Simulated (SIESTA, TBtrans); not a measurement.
# Green-function transport: 1,3-propanedithiolate between adatoms on two Ag(111) faces, 3 x 3 cell, part 3 of 3

Which level of theory is enough for the transmission of 1,3-propanedithiolate between adatoms on two Ag(111) faces, 3 x 3 cell? The current runs along the third cell vector; the first and last atoms are layers of the leads.

SIESTA 5.4.2 and TBtrans 5.4.2; PBE, numerical atomic orbitals (DZP), PseudoDojo norm-conserving files converted to PSML; other levels are named step by step (the session's first sound run).

So far, conductance (G₀): step 4 (T(E) at 0 V, case PBE, DZP) 0.0964. Also open channels of the lead: step 4 7.69.

### 5. Self-consistent junction, 0 V, case basis SZP

This step: PBE, numerical atomic orbitals (SZP), PseudoDojo norm-conserving files converted to PSML; periodic run of the junction (SIESTA 5.4.2).

Changed here: basis SZP. A smaller basis is cheaper as a rule and a larger one more complete; the conductance shows what that is worth. The electrode was run again at this level first.

File DEV.fdf:

```
SystemLabel DEV
NumberOfAtoms 85
NumberOfSpecies 4
%block ChemicalSpeciesLabel
  1 47 Ag
  2 16 S
  3 1 H
  4 6 C
%endblock ChemicalSpeciesLabel
LatticeConstant 1.0 Ang
%block LatticeVectors
  8.803479 0.000000 0.000000
  4.401740 7.624037 0.000000
  0.000000 0.000000 28.817271
%endblock LatticeVectors
AtomicCoordinatesFormat Ang
%block AtomicCoordinatesAndAtomicSpecies
  0.000000 0.000000 1.198002 1
  1.467247 2.541346 1.198002 1
  2.934493 5.082691 1.198002 1
  2.934493 0.000000 1.198002 1
  4.401740 2.541346 1.198002 1
  5.868986 5.082691 1.198002 1
  5.868986 0.000000 1.198002 1
  7.336233 2.541346 1.198002 1
  8.803479 5.082691 1.198002 1
  1.467247 0.847115 3.594005 1
  2.934493 3.388461 3.594005 1
  4.401740 5.929806 3.594005 1
  4.401740 0.847115 3.594005 1
  5.868986 3.388461 3.594005 1
  7.336233 5.929806 3.594005 1
  7.336233 0.847115 3.594005 1
  8.803479 3.388461 3.594005 1
  10.270726 5.929806 3.594005 1
  2.934493 1.694230 5.990009 1
  4.401740 4.235576 5.990009 1
  5.868986 6.776922 5.990009 1
  5.868986 1.694230 5.990009 1
  7.336233 4.235576 5.990009 1
  8.803479 6.776922 5.990009 1
  8.803479 1.694230 5.990009 1
  10.270726 4.235576 5.990009 1
  11.737973 6.776922 5.990009 1
  4.401740 2.541346 8.146412 1
  6.224084 1.361612 9.260272 2
  7.223908 2.965816 10.735608 3
  8.107869 1.430474 10.739378 3
  7.108767 1.877422 10.759570 4
  5.348958 1.889107 12.012622 3
  6.352147 1.443295 12.012627 4
  6.231212 0.352153 12.012634 3
  7.108759 1.877441 13.265683 4
  8.107869 1.430513 13.285877 3
  7.223880 2.965837 13.289640 3
  6.224086 1.361623 14.764983 2
  4.401740 2.541346 15.878851 1
  1.467247 0.847115 18.035255 1
  2.934493 3.388461 18.035255 1
  4.401740 5.929806 18.035255 1
  4.401740 0.847115 18.035255 1
  5.868986 3.388461 18.035255 1
  7.336233 5.929806 18.035255 1
  7.336233 0.847115 18.035255 1
  8.803479 3.388461 18.035255 1
  10.270726 5.929806 18.035255 1
  2.934493 1.694230 20.431258 1
  4.401740 4.235576 20.431258 1
  5.868986 6.776922 20.431258 1
  5.868986 1.694230 20.431258 1
  7.336233 4.235576 20.431258 1
  8.803479 6.776922 20.431258 1
  8.803479 1.694230 20.431258 1
  10.270726 4.235576 20.431258 1
  11.737973 6.776922 20.431258 1
  0.000000 0.000000 22.827262 1
  1.467247 2.541346 22.827262 1
  2.934493 5.082691 22.827262 1
  2.934493 0.000000 22.827262 1
  4.401740 2.541346 22.827262 1
  5.868986 5.082691 22.827262 1
  5.868986 0.000000 22.827262 1
  7.336233 2.541346 22.827262 1
  8.803479 5.082691 22.827262 1
  1.467247 0.847115 25.223266 1
  2.934493 3.388461 25.223266 1
  4.401740 5.929806 25.223266 1
  4.401740 0.847115 25.223266 1
  5.868986 3.388461 25.223266 1
  7.336233 5.929806 25.223266 1
  7.336233 0.847115 25.223266 1
  8.803479 3.388461 25.223266 1
  10.270726 5.929806 25.223266 1
  2.934493 1.694230 27.619269 1
  4.401740 4.235576 27.619269 1
  5.868986 6.776922 27.619269 1
  5.868986 1.694230 27.619269 1
  7.336233 4.235576 27.619269 1
  8.803479 6.776922 27.619269 1
  8.803479 1.694230 27.619269 1
  10.270726 4.235576 27.619269 1
  11.737973 6.776922 27.619269 1
%endblock AtomicCoordinatesAndAtomicSpecies
XC.Functional GGA
XC.Authors PBE
PAO.BasisSize SZP
PAO.EnergyShift 0.01 Ry
PAO.SplitNorm 0.15
Mesh.Cutoff 300 Ry
ElectronicTemperature 300 K
Spin non-polarized
MaxSCFIterations 200
SCF.MustConverge true
SCF.DM.Tolerance 0.0001
SCF.H.Tolerance 0.001 eV
SCF.Mixer.Method Pulay
SCF.Mixer.Weight 0.05
SCF.Mixer.History 10
WriteMullikenPop 1
%block kgrid.MonkhorstPack
  4 0 0 0.0
  0 4 0 0.0
  0 0 2 0.0
%endblock kgrid.MonkhorstPack
%block TS.Elecs
  Left
  Right
%endblock TS.Elecs
%block TS.Elec.Left
  HS ELEC.TSHS
  chemical-potential Left
  semi-inf-direction -A3
  electrode-position 1
  bulk false
  Eta 0.0001 eV
  Out-of-core true
  tbt.Out-of-core false
%endblock TS.Elec.Left
%block TS.Elec.Right
  HS ELEC.TSHS
  chemical-potential Right
  semi-inf-direction +A3
  electrode-position end -1
  bulk false
  Eta 0.0001 eV
  Out-of-core true
  tbt.Out-of-core false
%endblock TS.Elec.Right
%block TS.ChemPots
  Left
  Right
%endblock TS.ChemPots
%block TS.ChemPot.Left
  mu V/2
  contour.eq
    begin
      C-Left
      T-Left
    end
%endblock TS.ChemPot.Left
%block TS.Contour.C-Left
  part circle
  from -110.0 eV + V/2 to -10 kT + V/2
  points 40
  method g-legendre
%endblock TS.Contour.C-Left
%block TS.Contour.T-Left
  part tail
  from prev to inf
  points 10
  method g-fermi
%endblock TS.Contour.T-Left
%block TS.ChemPot.Right
  mu -V/2
  contour.eq
    begin
      C-Right
      T-Right
    end
%endblock TS.ChemPot.Right
%block TS.Contour.C-Right
  part circle
  from -110.0 eV - V/2 to -10 kT - V/2
  points 40
  method g-legendre
%endblock TS.Contour.C-Right
%block TS.Contour.T-Right
  part tail
  from prev to inf
  points 10
  method g-fermi
%endblock TS.Contour.T-Right
TS.Elecs.Neglect.Principal true
TS.Contours.Eq.Pole 2.5 eV
%block TS.Contours.nEq
  neq
%endblock TS.Contours.nEq
%block TS.Contour.nEq.neq
  part line
  from -|V|/2 - 5 kT to |V|/2 + 5 kT
  delta 0.02 eV
  method mid-rule
%endblock TS.Contour.nEq.neq
SaveElectrostaticPotential true
DM.UseSaveDM true
SolutionMethod diagon
TS.HS.Save true
```

Launch:

```sh
> OMP_NUM_THREADS=1 mpirun -n 8 siesta DEV.fdf > szp.scf0.out
```

The log of the run:

```text
[...]
initatomlists: Number of atoms, orbitals, and projectors:     85  1031  1422
siesta: k-grid: Number of k-points = 23
Attempting to read DM from file... Failed...
InitMesh: MESH = 80 x 80 x 320 = 2048000
[...]
iscf     Eharris(eV)        E_KS(eV)     FreeEng(eV)     dDmax    Ef(eV) dHmax(eV)
[...]
scf:   27  -313218.820306  -313218.820316  -313218.905660  0.000531 -2.844920  0.008850
   scf:   28  -313218.820345  -313218.820333  -313218.905665  0.000294 -2.844818  0.002144
   scf:   29  -313218.820352  -313218.820343  -313218.905666  0.000072 -2.844850  0.001432
   scf:   30  -313218.820349  -313218.820346  -313218.905667  0.000029 -2.844884  0.000841
[...]
SCF Convergence by DM+H criterion
max |DM_out - DM_in|         :     0.0000287448
max |H_out - H_in|      (eV) :     0.0008409008
SCF cycle converged after 30 iterations
siesta:         Total = -313218.820346
siesta:         Fermi =      -2.844884
dhscf: Vacuum level (max, mean) =    1.703971    1.357472 eV
Job completed
```

Elapsed: 9.1 min, on 8 MPI ranks of Arm Neoverse V2, shared host; peak memory 2.2 GiB.

Numbers from this step:

```
free energy  : -313218.9057 eV
Fermi energy : -2.845 eV
orbitals     : 1031
```

The largest force on an atom between the electrode layers is 2.3 eV/Å, so this geometry lies well off its minimum at this level.

### 6. Transmission at zero bias, case basis SZP

This step: PBE, numerical atomic orbitals (SZP), PseudoDojo norm-conserving files converted to PSML; Hamiltonian of the periodic cell between leads' self-energies (TBtrans 5.4.2).

File TBT.fdf:

```
TS.Voltage 0 eV
TBT.HS DEV.TSHS
%block TBT.k
  4 0 0 0.0
  0 4 0 0.0
  0 0 1 0.0
%endblock TBT.k
%block TBT.Contour.line
  from -1.02 eV to 1.02 eV
  delta 0.04 eV
  method mid-rule
%endblock TBT.Contour.line
TBT.T.Bulk true
TBT.DOS.Gf true
TBT.T.Eig 3
TBT.Elecs.Eta 0.0001 eV
%include DEV.fdf
```

Launch:

```sh
> OMP_NUM_THREADS=1 mpirun -n 8 tbtrans TBT.fdf > szp.tbt0.out
```

The log of the run:

```text
[set-up: chosen lines alone; mixer, timer, moment and ruler lines and repeats of a warning are left out throughout]
                           *  WELCOME TO TBtrans  *
reinit: Reading from file TBT.fdf
reinit: System Label: DEV
tbt: Number of transport k-points = 10
tbt: Electronic temperature (reference)             =  300.0000 K
tbt: No applied bias
tbt:           >> Electrodes <<
tbt: >> Left
tbt:   Chemical shift                               =    0.000000 eV
tbt:   Electronic temperature                       =  300.000000 K
[...]
tbt:   Electronic temperature                       =  300.000000 K
tbt:   Electrode self-energy imaginary Eta          =  0.1000E-03 eV
ts:              >> TBtrans contour <<
 Left principal cell is perfect!
 Right principal cell is perfect!
Region (31): [A]-device
  [ 28 -- 58 ]
  [ 1 -- 27 ]
  [ 28 -- 35 ]
  [ 59 -- 85 ]
  [ 40 -- 58 ]
Region (2): [TRI] device region
tbt: [memory] sum of electrode and sparse: 32.466 MB
tbt: Estimated file size of DEV.TBT.nc: 2.029 MB
[...]
Currents (ensure entire Fermi function window):
Left -> Right, V [V] / I [A]:  0.00000     V /  0.00000     A
Left -> Right, V [V] / P [W]:  0.00000     V /  0.00000     W
```

Run time: 4.6 min. Hardware: 8 MPI ranks; peak memory 0.87 GiB.

This step gave:

* transmission at the Fermi level: 0.07721
* conductance: 0.07520 G₀
* thermopower: 17.98 μV/K

One spin. Transmission against energy, zero at the Fermi level:

| energy (eV) | transmission |
| --- | --- |
| -1.000 | 0.611 |
| -0.800 | 0.985 |
| -0.760 | 1.01 |
| -0.600 | 0.964 |
| -0.400 | 0.609 |
| -0.200 | 0.147 |
| 0.000 | 0.0772 |
| 0.200 | 0.0362 |
| 0.400 | 0.0568 |
| 0.600 | 0.0202 |
| 0.800 | 0.0131 |
| 1.000 | 0.0112 |

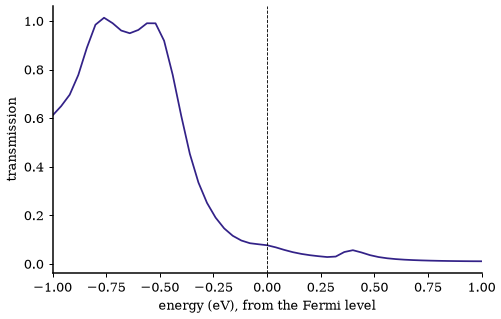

Transmission against energy.

The conductance is 0.0752 G0, 22 % under that of the case PBE, DZP. The largest eigenchannels at the Fermi level pass 0.076 and 0.0011 (means over the transverse mesh). The thermopower is positive, since T(E) falls through the Fermi level. By hand: Mott's formula S = −(π²k²T/3e) d ln T/dE has the factor 7.33 µV/K × eV at 300 K; T(−0.05 eV) = 0.08230 and T(+0.05 eV) = 0.06600 give a slope of -2.21 per eV and S ≈ 16.2 µV/K, against 18.0 from the full integral.

### 7. Levels compared

This step: transmission of one junction over levels of basis, functional and code, with cost (SIESTA post-processed).

The levels are set side by side. They share one geometry, unless a row names other leads, so they differ by the settings that each row names.

Times from shared hosts. Ladder, by row:

| level | program | T at E_F, sum over listed spins | conductance (G0) | r.m.s. of T(E) from the first row | core-minutes, all zero-bias steps |
| --- | --- | --- | --- | --- | --- |
| PBE, DZP | TBtrans | 0.09724 | 0.09644 | 0 | 284.6 |
| basis SZP | TBtrans | 0.07721 | 0.0752 | 0.0411 | 115 |

1e-10 stands for smaller values and for energies where a level's lead has no channel. The transmission by energy, zero at the Fermi level:

```csv
energy (eV),"PBE, DZP",basis SZP
-1.000,0.697,0.611
-0.920,0.779,0.697
-0.800,1.02,0.985
-0.760,1.01,1.01
-0.720,0.969,0.991
-0.600,0.938,0.964
-0.520,0.998,0.991
-0.400,0.707,0.609
-0.320,0.414,0.335
-0.200,0.185,0.147
-0.120,0.132,0.0967
0.000,0.0972,0.0772
0.120,0.0579,0.0487
0.200,0.0434,0.0362
0.320,0.0641,0.0306
0.400,0.0627,0.0568
0.480,0.0377,0.0364
0.600,0.0228,0.0202
0.720,0.0171,0.0148
0.800,0.0151,0.0131
0.880,0.0138,0.0120
1.000,0.0128,0.0112
```

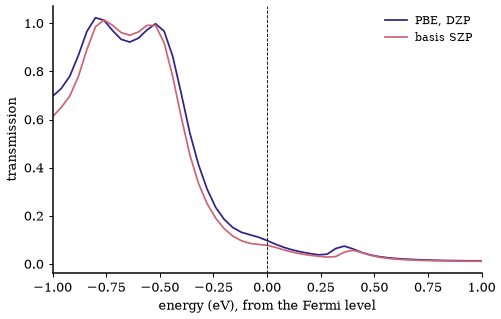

Transmission, plotted against energy.

### 8. Outcome

```json
{"conductance, PBE, DZP": "0.0964 G₀", "conductance, basis SZP": "0.0752 G₀"}
```

**Reading.** The conductance is 0.0964 G0 by PBE, DZP and spans 0.0752 (basis SZP) to 0.0964 G0 (PBE, DZP) over the 2 levels of the ladder counted here; side tests aren't counted. So the choice matters moderately. Among rungs that give a conductance the cost spans 115 to 285 core-minutes on shared hosts, where costs within about 30 % count as alike and the number of cycles enters too; no other level comes within 10 % of the conductance by PBE, DZP. The geometry stands as built, unrelaxed; at zero bias the first case bears forces up to 1.3 eV/Å on atoms away from the electrode layers. Semilocal functionals misplace molecular levels, as a rule towards the Fermi level. The lower face lies in the electrode layer itself, so the junction's own Hamiltonian is kept there and the leads enter by their self-energies alone. The transverse mesh and the energy step were not refined, so the conductance is not shown to be converged. Of the session's 7 records, 1 is not shown: repeated electrode runs and relaxations, cycles of the same form as earlier ones, some side tests of settings, or summaries that rest on unsound runs.

[Logs are printed without paths, hosts, clocks, repeated set-up lines and the standing remarks that a program may print on its own settings, such as how far it seeks lower states.]

[Hosts, paths, dates, database ids (printed as entryN), source tags and the programs' standing remarks are cut or masked in the printed files.]

[The hand estimate by Mott's formula is printed only where it lies within 25 % of the full integral.]
